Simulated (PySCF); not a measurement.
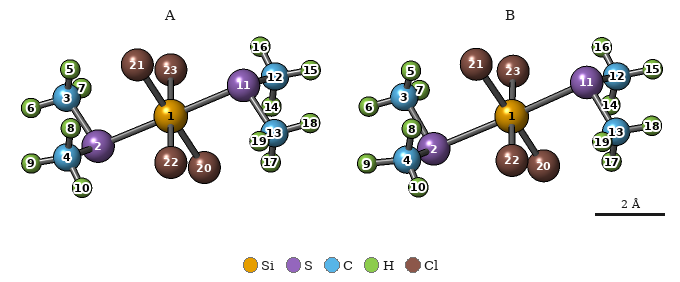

Two geometries of C₄H₁₂Cl₄S₂Si, drawn at one scale. One is the start of a relaxation, the other its converged end. Style: ball-and-stick. Shown from a free direction.

Theory: PySCF 2.14.0, density-fitted response routines, PBE0-D3(BJ)/def2-SVP geometry optimisation, gas phase. 

### Which geometry has the lower energy?

Structure A is the relaxed one. The start comes from GFN2-xTB. Its atoms were then displaced at random by about 0.03 Å. S2 moves most after the best rigid fit: 0.16 Å. By element the largest moves are S 0.16 Å, H 0.14 Å, Si 0.10 Å, Cl 0.10 Å, C 0.09 Å. Among the contacts that change: Si1–Cl20 2.015 → 2.174 Å, Si1–S2 2.578 → 2.424 Å, Si1–S11 2.575 → 2.425 Å, Si1–Cl23 2.036 → 2.175 Å. Among the angles between lasting bonds that change: S2–C4–H10 115.6° → 107.2°, H17–C13–H18 105.3° → 111.8°, Si1–S11–C12 99.1° → 105.3°. Over 12 geometry steps the energy falls by 1.289 eV. The run took 3.9 min on 2 threads of Intel(R) Xeon(R) 6975P-C (shared host).
